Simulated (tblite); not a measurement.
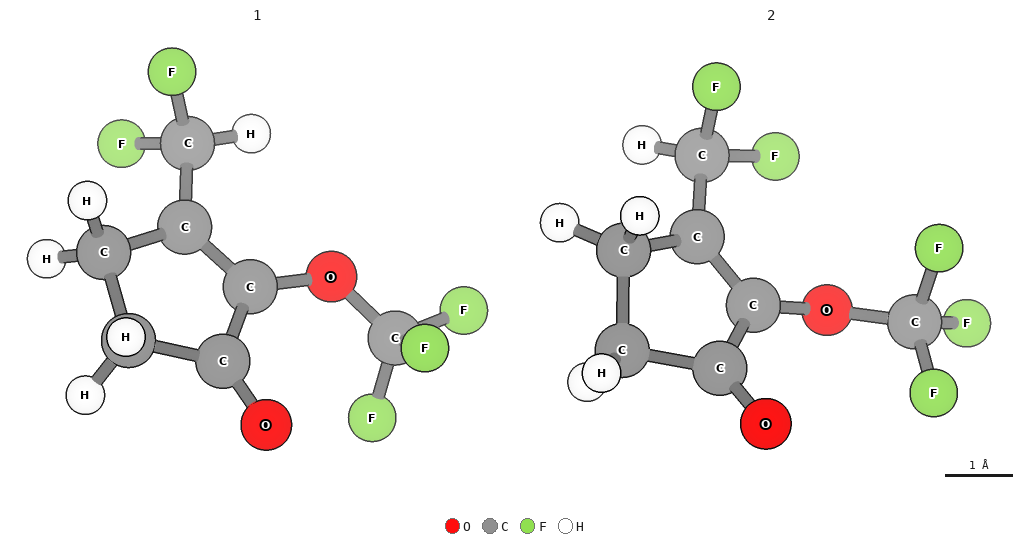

Two geometries of C7H5F5O2, drawn at one scale. One is the start of a relaxation, the other its converged end. The picture is a ball-and-stick view, seen at a tilt.

Level of theory: tblite, GFN2-xTB geometry optimisation, gas phase. 

> Which geometry has the lower energy?

Structure 1 is the relaxed one. The energy falls by 102.2 kJ/mol in 260 geometry steps. An F atom moves most after the best rigid fit: 2.48 Å. Largest moves by element: F 2.48 Å, H 1.86 Å, O 0.63 Å, C 0.47 Å. Near-neighbour distances that change, for instance: C–F 1.395 → 1.331 Å, C–O 1.257 → 1.201 Å, C–O 1.381 → 1.337 Å, C–F 1.396 → 1.357 Å. Among the angles between lasting bonds that change: C–C–C 99.1° → 106.6°, H–C–H 114.4° → 107.0°, C–O–C 128.3° → 121.0°. Groups turn about C–C by about 125°, C–O by about 60°.

Timing: the GFN2-xTB geometry optimisation behind this (19 atoms in its input) took 2 s of wall time on 2 threads of Intel Xeon 6975P-C, with a peak memory of 0.18 GiB. The host was shared with other jobs, which can slow a run.
